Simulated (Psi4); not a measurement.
**Geometry relaxation of C$_{2}$H$_{3}$ClSi (part 1 of 2)**

System: C$_{2}$H$_{3}$ClSi, SMILES ClC1=C[SiH2]1.
Method: TPSS/STO-3G, RKS (Psi4 1.11).

The geometry comes from this level: PBE0-D4/def2-TZVP (4 decimals).

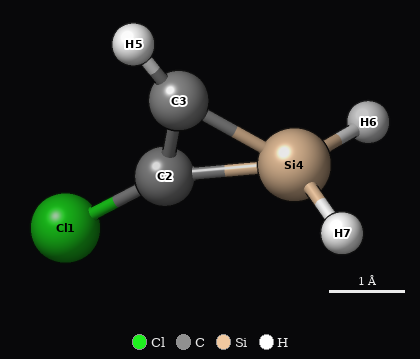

The input geometry (ball-and-stick view, seen at a tilt; atoms are numbered from 1 in the order of the input). Bond lengths as drawn: C–C 1.33 Å, C–Cl 1.70 Å, C–H 1.08 Å, C–Si 1.80 to 1.82 Å and H–Si 1.48 Å.

### Input file (run_ase.py)
```python
import numpy as np
from ase.calculators.psi4 import Psi4
from ase.io import read
from ase.optimize import LBFGS

atoms = read('c2h3clsi.sdf')
calc = Psi4(atoms=atoms, method='tpss', basis='STO-3G', memory='1600MB', num_threads=1, charge=0, multiplicity=1, label='c2h3clsi')
atoms.calc = calc

opt = LBFGS(atoms)
done = opt.run(fmax=0.02, steps=60)
print('converged:', done)
for s, p in zip(atoms.symbols, atoms.positions):
    print(f'{s:2s} {p[0]:12.6f} {p[1]:12.6f} {p[2]:12.6f}')
```

### File c2h3clsi.sdf
```

     RDKit          3D

  7  7  0  0  0  0  0  0  0  0999 V2000
   -1.1692   -2.2933    0.4115 Cl  0  0  0  0  0  0  0  0  0  0  0  0
   -0.3580   -0.8199    0.1632 C   0  0  0  0  0  0  0  0  0  0  0  0
    0.8368   -0.3300    0.4667 C   0  0  0  0  0  0  0  0  0  0  0  0
   -0.1859    0.8716   -0.4389 Si  0  0  0  0  0  4  0  0  0  0  0  0
    1.7275   -0.6738    0.9756 H   0  0  0  0  0  0  0  0  0  0  0  0
   -0.8378    2.0113    0.2488 H   0  0  0  0  0  0  0  0  0  0  0  0
    0.0478    1.1662   -1.8726 H   0  0  0  0  0  0  0  0  0  0  0  0
  2  1  1  0
  3  2  2  0
  4  3  1  0
  4  2  1  0
  5  3  1  0
  6  4  1  0
  7  4  1  0
M  END
$$$$
```

Hardware: 1 thread of AMD EPYC 7571, 32 GiB of memory available, shared host.

Launch command:
```bash
python run_ase.py
```

### Output
```
gradient() will perform analytic gradient computation.

   => Loading Basis Set <=

    Name: STO-3G
    Role: ORBITAL
    Keyword: BASIS

         ---------------------------------------------------------
                                   SCF
                              RKS Reference
                        1 Threads,   1525 MiB Core
         ---------------------------------------------------------

  ==> Geometry <==

    Molecular point group: c1
    Full point group: C1

    Geometry (in Angstrom), charge = 0, multiplicity = 1:

       Center              X                  Y                   Z               Mass
    ------------   -----------------  -----------------  -----------------  -----------------
         CL          -0.783456315031    -1.594337093318     0.308117353119    34.968852682000
         C            0.112658612173    -0.050475131475     0.067138789270    12.000000000000
         C            1.320147186147     0.445950659818     0.373443200820    12.000000000000
         SI           0.277409628219     1.649387402465    -0.541303629422    27.976926534650
         H            2.248198396134     0.145537851010     0.880562066415     1.007825032230
         H           -0.349569430827     2.756124901146     0.151110031322     1.007825032230
         H            0.524242085212     1.922232527416    -1.942030848951     1.007825032230

  Running in c1 symmetry.

  Rotational constants: A =      0.51761  B =      0.07761  C =      0.06912 [cm^-1]
  Rotational constants: A =  15517.52481  B =   2326.59616  C =   2072.06952 [MHz]
  Nuclear repulsion =  175.821763824838911

  Charge       = 0
  Multiplicity = 1
  Electrons    = 46
  Nalpha       = 23
  Nbeta        = 23

  ==> Algorithm <==

  SCF Algorithm Type is DF.
  DIIS enabled.
  MOM disabled.
  Fractional occupation disabled.
  Guess Type is SAD.
  Energy threshold   = 1.00e-08
  Density threshold  = 1.00e-08
  Integral threshold = 1.00e-12

  ==> Primary Basis <==

  Basis Set: STO-3G
    Blend: STO-3G
    Number of shells: 19
    Number of basis functions: 31
    Number of Cartesian functions: 31
    Spherical Harmonics?: true
    Max angular momentum: 1

  ==> DFT Potential <==

   => LibXC <=

    Version 7.1.2

   => Composite Functional: TPSS <=

    TPSS Meta-GGA XC Functional

    Deriv               =              1
    GGA                 =           TRUE
    Meta                =           TRUE

    Exchange Hybrid     =          FALSE
    MP2 Hybrid          =          FALSE

   => Exchange Functionals <=

    1.0000   XC_MGGA_X_TPSS

   => Correlation Functionals <=

    1.0000   XC_MGGA_C_TPSS

   => LibXC Density Thresholds  <==

    XC_MGGA_C_TPSS:  1.00E-15
    XC_MGGA_X_TPSS:  1.00E-15

   => Molecular Quadrature <=

    Radial Scheme          =       TREUTLER
    Pruning Scheme         =           NONE
    Nuclear Scheme         =       TREUTLER

    Blocking Scheme        =         OCTREE
    BS radius alpha        =              1
    Pruning alpha          =              1
    Radial Points          =             75
    Spherical Points       =            302
    Total Points           =         147508
    Total Blocks           =           1162
    Max Points             =            256
    Max Functions          =             29
    Weights Tolerance      =       1.00E-15

   => Loading Basis Set <=

    Name: (STO-3G AUX)
    Role: JKFIT
    Keyword: DF_BASIS_SCF

  ==> Integral Setup <==

  DFHelper Memory: AOs need 0.005 GiB; user supplied 0.869 GiB.
  SCF_SUBTYPE=INCORE selected. In-core MEM_DF algorithm will be used.
  Using in-core AOs.

  ==> MemDFJK: Density-Fitted J/K Matrices <==

    J tasked:                   Yes
    K tasked:                    No
    wK tasked:                   No
    Memory [MiB]:               889
    Algorithm:                 Core
    Schwarz Cutoff:           1E-12
    Mask sparsity (%):       6.8678
    Fitting Condition:        1E-10

   => Auxiliary Basis Set <=

  Basis Set: (STO-3G AUX)
    Blend: DEF2-UNIVERSAL-JKFIT
    Number of shells: 144
    Number of basis functions: 460
    Number of Cartesian functions: 548
    Spherical Harmonics?: true
    Max angular momentum: 4

  Cached 100.0% of DFT collocation blocks in 0.249 [GiB].

  Minimum eigenvalue in the overlap matrix is 2.0702321399E-01.
  Reciprocal condition number of the overlap matrix is 8.8555233084E-02.
    Using symmetric orthogonalization.

  ==> Pre-Iterations <==

  SCF Guess: Superposition of Atomic Densities via on-the-fly atomic UHF (no occupation information).

   -------------------------
    Irrep   Nso     Nmo
   -------------------------
     A         31      31
   -------------------------
    Total      31      31
   -------------------------

  ==> Iterations <==

                           Total Energy        Delta E     RMS |[F,P]|

   @DF-RKS iter SAD:  -817.01430167352635   -8.17014e+02   0.00000e+00
   @DF-RKS iter   1:  -818.33006445374144   -1.31576e+00   8.01522e-03 DIIS/ADIIS
   @DF-RKS iter   2:  -818.28378386312215    4.62806e-02   1.16514e-02 DIIS/ADIIS
   @DF-RKS iter   3:  -818.36928893824654   -8.55051e-02   4.34255e-03 DIIS/ADIIS
   @DF-RKS iter   4:  -818.38037264465163   -1.10837e-02   8.96310e-04 DIIS/ADIIS
   @DF-RKS iter   5:  -818.38093017203767   -5.57527e-04   1.69057e-04 DIIS/ADIIS
   @DF-RKS iter   6:  -818.38095180160667   -2.16296e-05   4.42986e-05 DIIS
   @DF-RKS iter   7:  -818.38095366278765   -1.86118e-06   3.75157e-06 DIIS
   @DF-RKS iter   8:  -818.38095367500250   -1.22149e-08   1.98503e-07 DIIS
   @DF-RKS iter   9:  -818.38095367504093   -3.84262e-11   3.54562e-08 DIIS
   @DF-RKS iter  10:  -818.38095367504411   -3.18323e-12   7.43822e-10 DIIS
  Energy and wave function converged.

  ==> Post-Iterations <==

   Electrons on quadrature grid:
      Ntotal   =   45.9999957382 ; deviation = -4.262e-06

    Orbital Energies [Eh]
    ---------------------

    Doubly Occupied:

       1A    -99.911756     2A    -64.965291     3A     -9.824940
       4A     -9.790594     5A     -9.017182     6A     -6.824338
       7A     -6.807372     8A     -6.806399     9A     -4.952335
      10A     -3.280653    11A     -3.276483    12A     -3.274376
      13A     -0.730664    14A     -0.664007    15A     -0.463245
      16A     -0.429890    17A     -0.365383    18A     -0.315093
      19A     -0.275161    20A     -0.241148    21A     -0.205147
      22A     -0.175060    23A     -0.165586

    Virtual:

      24A      0.075753    25A      0.075840    26A      0.175219
      27A      0.205686    28A      0.360470    29A      0.366705
      30A      0.423185    31A      0.671109

    Final Occupation by Irrep:
              A
    DOCC [    23 ]
    NA   [    23 ]
    NB   [    23 ]

  @DF-RKS Final Energy:  -818.38095367504411

   => Energetics <=

    Nuclear Repulsion Energy =            175.8217638248389108
    One-Electron Energy =               -1481.1340186146942415
    Two-Electron Energy =                 548.0807637913648023
    DFT Exchange-Correlation Energy =     -61.1494626765534974
    Empirical Dispersion Energy =           0.0000000000000000
    VV10 Nonlocal Energy =                  0.0000000000000000
    Total Energy =                       -818.3809536750441112

Computation Completed

Properties will be evaluated at   0.000000,   0.000000,   0.000000 [a0]

Properties computed using the SCF density matrix

 Multipole Moments:

 ------------------------------------------------------------------------------------
     Multipole            Electronic (a.u.)      Nuclear  (a.u.)        Total (a.u.)
 ------------------------------------------------------------------------------------

 L = 1.  Multiply by 2.5417464519 to convert [e a0] to [Debye]
 Dipole X            :         -2.6100903            2.9946174            0.3845271
 Dipole Y            :         -5.0302795            6.0177223            0.9874428
 Dipole Z            :          0.9144271           -1.1472955           -0.2328683
 Magnitude           :                                                    1.0849571

 ------------------------------------------------------------------------------------

	total time  =         12 seconds =       0.20 minutes

         ------------------------------------------------------------
                                   SCF GRAD
         ------------------------------------------------------------

  ==> Geometry <==

    Molecular point group: c1
    Full point group: C1

    Geometry (in Angstrom), charge = 0, multiplicity = 1:

       Center              X                  Y                   Z               Mass
    ------------   -----------------  -----------------  -----------------  -----------------
         CL          -0.783456315031    -1.594337093318     0.308117353119    34.968852682000
         C            0.112658612173    -0.050475131475     0.067138789270    12.000000000000
         C            1.320147186147     0.445950659818     0.373443200820    12.000000000000
         SI           0.277409628219     1.649387402465    -0.541303629422    27.976926534650
         H            2.248198396134     0.145537851010     0.880562066415     1.007825032230
         H           -0.349569430827     2.756124901146     0.151110031322     1.007825032230
         H            0.524242085212     1.922232527416    -1.942030848951     1.007825032230

  Nuclear repulsion =  175.821763824838911

  ==> Basis Set <==

  Basis Set: STO-3G
    Blend: STO-3G
    Number of shells: 19
    Number of basis functions: 31
    Number of Cartesian functions: 31
    Spherical Harmonics?: true
    Max angular momentum: 1

  ==> DFJKGrad: Density-Fitted SCF Gradients <==

    Gradient:                    1
    J tasked:                  Yes
    K tasked:                   No
    wK tasked:                  No
    Integrals threads:           1
    Memory [MiB]:             1144
    Schwarz Cutoff:          1E-12
    Fitting Condition:       1E-10

   => Auxiliary Basis Set <=

  Basis Set: (STO-3G AUX)
    Blend: DEF2-UNIVERSAL-JKFIT
    Number of shells: 144
    Number of basis functions: 460
    Number of Cartesian functions: 548
    Spherical Harmonics?: true
    Max angular momentum: 4

  ==> DFT Potential <==

   => LibXC <=

    Version 7.1.2

   => Composite Functional: TPSS <=

    TPSS Meta-GGA XC Functional

    Deriv               =              1
    GGA                 =           TRUE
    Meta                =           TRUE

    Exchange Hybrid     =          FALSE
    MP2 Hybrid          =          FALSE

   => Exchange Functionals <=

    1.0000   XC_MGGA_X_TPSS

   => Correlation Functionals <=

    1.0000   XC_MGGA_C_TPSS

   => LibXC Density Thresholds  <==

    XC_MGGA_C_TPSS:  1.00E-15
    XC_MGGA_X_TPSS:  1.00E-15

   => Molecular Quadrature <=

    Radial Scheme          =       TREUTLER
    Pruning Scheme         =           NONE
    Nuclear Scheme         =       TREUTLER

    Blocking Scheme        =         OCTREE
    BS radius alpha        =              1
    Pruning alpha          =              1
    Radial Points          =             75
    Spherical Points       =            302
    Total Points           =         147508
    Total Blocks           =           1162
    Max Points             =            256
    Max Functions          =             29
    Weights Tolerance      =       1.00E-15

  -Total Gradient:
     Atom            X                  Y                   Z
    ------   -----------------  -----------------  -----------------
       1       -0.000065676573    -0.000178017430     0.000043488560
       2        0.000120321492    -0.000219036573     0.000137922260
       3       -0.000080985237     0.000198369415    -0.000113556250
       4       -0.000170811426     0.000032983438    -0.000084544870
       5        0.000044930789    -0.000076602993     0.000049606294
       6        0.000045233748     0.000175065655     0.000069567573
       7        0.000120760431     0.000103288936    -0.000111096847

	total time  =          2 seconds =       0.03 minutes
```

### Standard output
```
Step     Time          Energy          fmax
LBFGS:    0 00:54:38   -22269.084895        3.062698
LBFGS:    1 00:54:52   -22269.233457        0.912013
LBFGS:    2 00:55:06   -22269.254670        1.318650
LBFGS:    3 00:55:20   -22269.265172        0.425573
LBFGS:    4 00:55:34   -22269.268315        0.226751
LBFGS:    5 00:55:48   -22269.271398        0.227383
LBFGS:    6 00:56:02   -22269.275202        0.234937
LBFGS:    7 00:56:16   -22269.277198        0.130864
LBFGS:    8 00:56:30   -22269.278385        0.100218
LBFGS:    9 00:56:44   -22269.279079        0.065447
LBFGS:   10 00:56:57   -22269.279453        0.063733
LBFGS:   11 00:57:11   -22269.279659        0.039862
LBFGS:   12 00:57:25   -22269.279808        0.036350
LBFGS:   13 00:57:39   -22269.279904        0.033540
LBFGS:   14 00:57:53   -22269.279971        0.029939
LBFGS:   15 00:58:07   -22269.280018        0.022009
LBFGS:   16 00:58:21   -22269.280045        0.014678
converged: True
Cl    -1.253324    -2.357653     0.402025
C     -0.357209    -0.813791     0.161046
C      0.850280    -0.317365     0.467350
Si    -0.192458     0.886071    -0.447396
H      1.778331    -0.617778     0.974469
H     -0.819437     1.992809     0.245017
H      0.054375     1.158917    -1.848124
```

Run time: the Psi4 run behind this (7 atoms in its input) took 4 min of wall time on one thread of AMD EPYC 7571. The machine was shared with other jobs.
